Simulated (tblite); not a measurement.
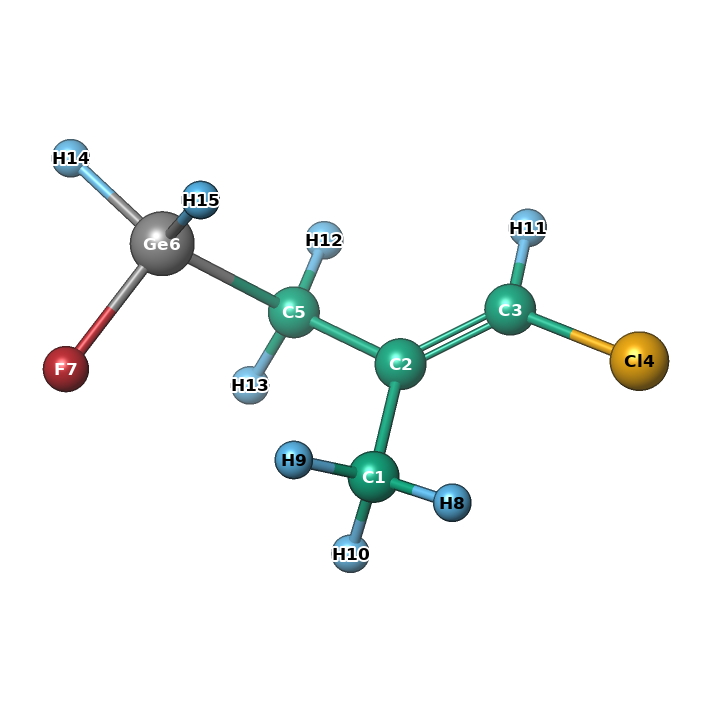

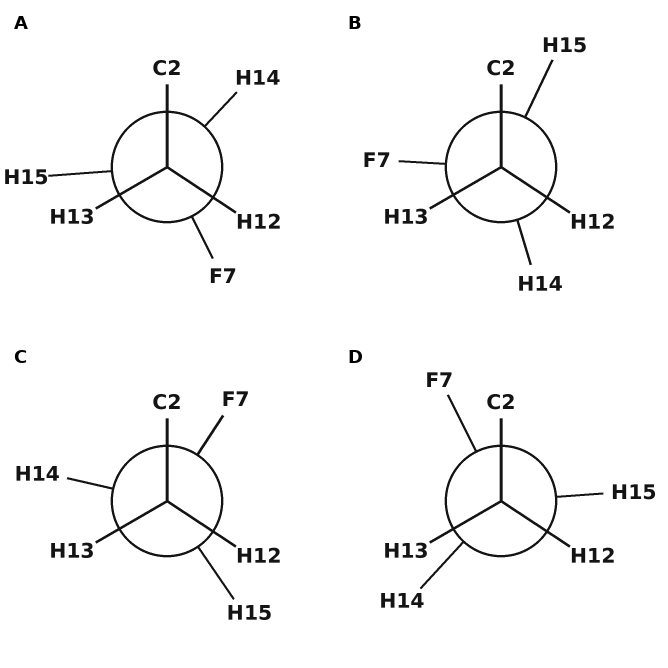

Distant atoms are faded towards the background colour. Bonds that would overlap in a projection are set slightly apart. The computed structure is the end point of a GFN2-xTB optimisation. A GFN2-xTB frequency run at this geometry shows a minimum.

**Which Newman projection shows the view along C5–Ge6, with C5 in front?**

B. The torsion angle C2–C5–Ge6–F7 is −87°, about perpendicular.

Run time: the GFN2-xTB harmonic vibrations run behind this (15 atoms in its input) took 0.88 s on one thread of Arm Neoverse N1, with a peak memory of 0.18 GiB. The host was shared with other jobs.
